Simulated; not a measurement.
# States layer by layer in Mg/Pd(100)

The density of states of Mg/Pd(100), projected onto the atoms of each layer (LDA, 6 × 6 k-points in the plane). Symbols along the top name the layers, the dashed line is the Fermi level. The brightest or darkest 1 % of values share one colour.

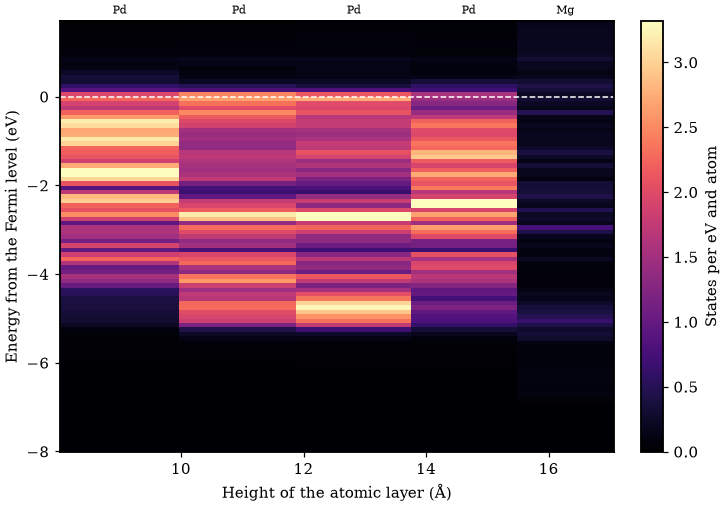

Within 1 eV of the Fermi level the Pd layer at 9.0 Å has the most states, 1.52 per eV and atom, and the Mg layer at 16.3 Å (one atom a cell, where full layers have four) the fewest, 0.23. There is one Mg atom to 30.3 Å² of surface. Mg sits on the upper face alone, in hollows; whether it would rather sit elsewhere isn't told here. The lower face is bare. Only some of the empty bands were computed, so the map stops below the last of them and may lack states near its top.

The run (relaxation of atoms and DOS, LDA, MgPd16, 17 atoms, k-mesh 6×6×1, cutoff 420 eV) took 5 min on 4 threads of Arm Neoverse V1, shared host.
